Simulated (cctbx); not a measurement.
# Structure factors of MnO: free atoms against the crystal

MnO (space group P6₃mc, No. 186); a = 3.448 Å and c = 5.436 Å. Static structure factors of the conventional cell, from a density by PBE in GPAW (a 550 eV cutoff and 6 × 6 × 4 k-points), are set against those of free spherical atoms at the same places. The geometry is the one relaxed with PBE. The run is spin-polarised and started ferromagnetic.

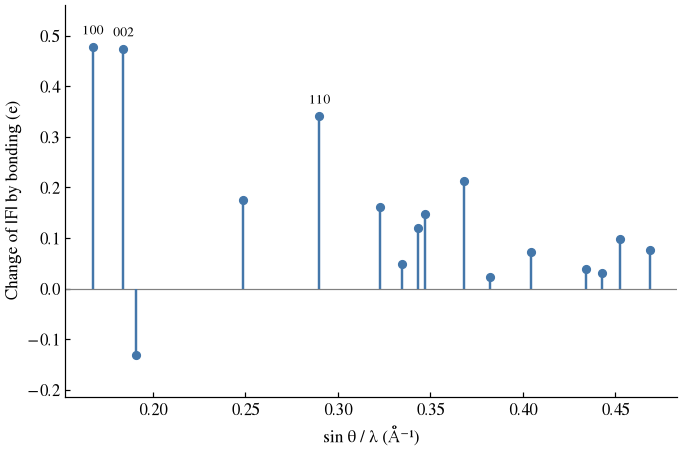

Among the reflections shown the largest change is on 100: |F| goes from 26.23 to 26.71 e, a change of +1.8 %.

| reflection | d (Å) | free atoms (e) | crystal (e) | change (e) |
| --- | --- | --- | --- | --- |
| 100 | 2.986 | 26.23 | 26.71 | 0.478 |
| 002 | 2.718 | 42.21 | 42.69 | 0.474 |
| 101 | 2.617 | 26.66 | 26.53 | −0.131 |
| 102 | 2.010 | 18.58 | 18.76 | 0.175 |
| 110 | 1.724 | 40.48 | 40.83 | 0.341 |
| 103 | 1.549 | 30.22 | 30.38 | 0.162 |
| 200 | 1.493 | 18.39 | 18.43 | 0.049 |
| 112 | 1.456 | 30.77 | 30.89 | 0.119 |

The run says nothing on whether this crystal structure is the stable one.

Unless a measurement is named, the values are calculated.

Wall times in the study that this comes from, which may hold more runs than are used here (MnO), on shared hosts:

| program | run | level | atoms | k-mesh | cutoff | hardware | wall time |
| --- | --- | --- | --- | --- | --- | --- | --- |
| GPAW | SCF and density | PBE, spin-polarised | 4 | 6×6×4 | 550 eV | 4 MPI ranks of Arm Neoverse N1 | 31 s |
| cctbx | structure factors | – | – | – | – | 1 thread of Arm Neoverse N1 | 0.45 s |

Each time is that of one step. Some steps read the files of earlier runs, which need not all be listed here.
